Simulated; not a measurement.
ClGaH$_{5}$NO

Input file:

```
crystal:
  periodic: [false, false, false]
  atoms:
    - { symbol: Ga, position_ang: [0.084263, -0.522327, -0.58322] }
    - { symbol: "N", position_ang: [0.039884, -0.097691, 2.498972] }
    - { symbol: H, position_ang: [-0.705337, -0.155707, 3.186788] }
    - { symbol: H, position_ang: [0.8491, 0.320882, 2.949692] }
    - { symbol: Cl, position_ang: [1.940208, 0.477633, -0.990288] }
    - { symbol: H, position_ang: [-1.279534, -0.014846, -1.130046] }
    - { symbol: O, position_ang: [0.337626, -2.084723, 0.257737] }
    - { symbol: H, position_ang: [-0.460364, -2.626843, 0.285366] }
    - { symbol: H, position_ang: [0.302954, -1.062878, 2.221899] }
basis:
  gaussian: { orbitals: def2-SVP }
hamiltonian:
  xc: pbe0
relax:
  f_tol: 0.03
  max_steps: 50
output:
  orbitals: {}
```

Launched as:

```sh
dft run input.yaml --threads 2 --pin off --max-ram 3072MiB --backend cpu --events-out ev --progress --plain --runs-dir out
```

The fields are those of the run's last geometry, not of the input's.

These are results of an electronic-structure code, RKS PBE0/def2-SVP, not measurements.

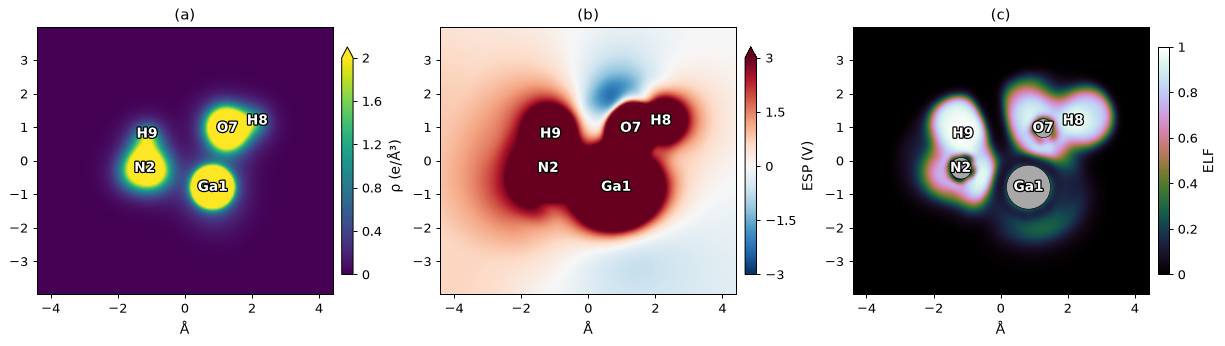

Figure 1. (a) total electron density; (b) molecular electrostatic potential; (c) electron localisation function on the plane of atoms Ga1, N2 and H9. Grey discs cover the atomic cores in the ELF map.

Question: Interpret the plot.

Answer:
- The section cuts through Ga, N, O and H sites.
- Ga–O (1.81 Å): the density is about 0.83 e/Å³ at the midpoint; the ELF peaks at about 0.85 in the valence shell of O, 0.6 Å from its nucleus, and is about 0.25 at the midpoint.
- Ga–N (2.09 Å): ρ is about 0.51 e/Å³ halfway; the ELF peaks at about 0.95 in the valence shell of N, 0.7 Å from its nucleus, and is about 0.30 at the midpoint.
- O–H (0.96 Å): the density is about 3.6 e/Å³ at the midpoint; the ELF climbs to about 1 towards the hydrogen, as it does in any bond to H; an ordinary covalent bond to hydrogen.
- N–H (1.02 Å): the density is about 2.8 e/Å³ at the midpoint; the ELF climbs to about 1 towards the hydrogen (a covalent bond by its length).
- The ELF also peaks beside O7, away from the bonds: lone-pair regions.
- In this plane, outside the dense part of the molecule, the potential is most negative (−2.2 V) near O7.

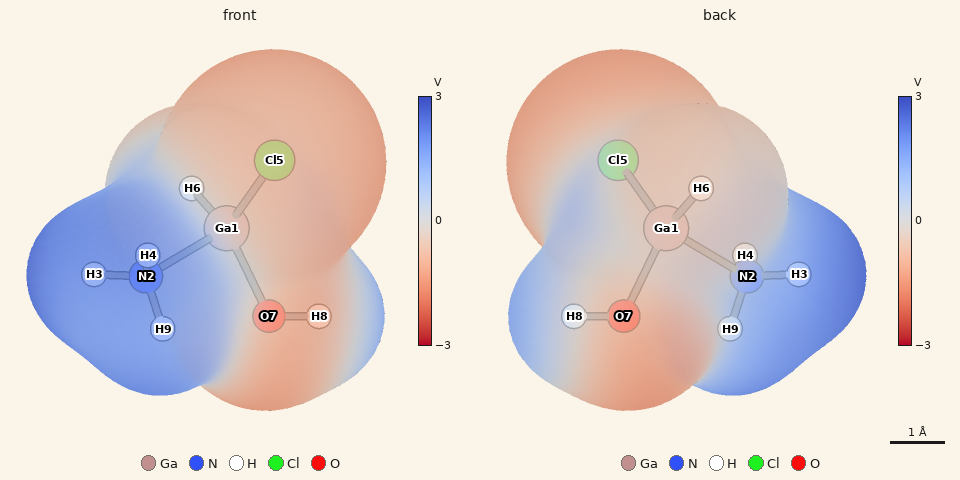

Figure 2. The molecular electrostatic potential painted on the density surface at 0.001 e/bohr³, seen from the front and from behind; the colour scale runs from red (negative) to blue (positive).

Question: Where is the surface potential most negative and most positive?

Answer: The most negative region (about −1.4 V) lies over O7, the most positive (about +2.3 V) over H3. O7 is a likely acceptor of a hydrogen bond.

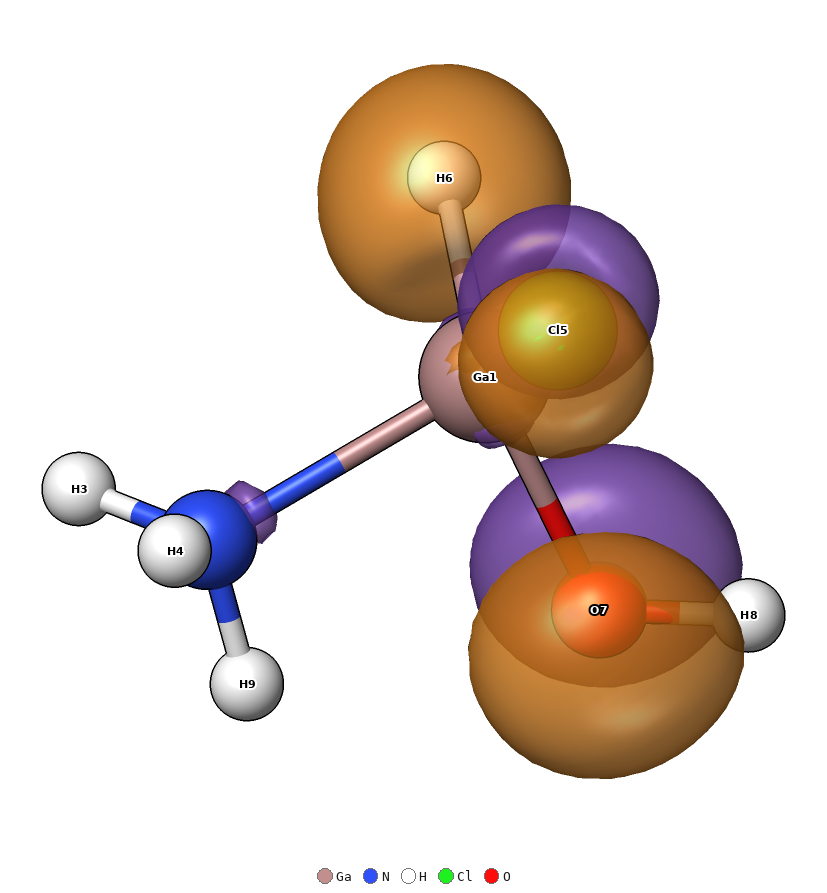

Figure 3. The HOMO at ±0.15 Å⁻³ᐟ² (orange and purple are the two phases), seen at a tilt.

Question: What is the character of this orbital?

Answer: It lies mainly on O7 (about 55 %), H6 (about 15 %), Cl5 (about 15 %) and Ga1 (about 15 %). Its energy is −7.57 eV.

Time and hardware: the PBE0/def2-SVP relaxation behind this (9 atoms in its input) took 51 s of wall time on 2 threads of Arm Neoverse V1, with a peak memory of 0.23 GiB. The host was shared with other jobs. The program was a development build.
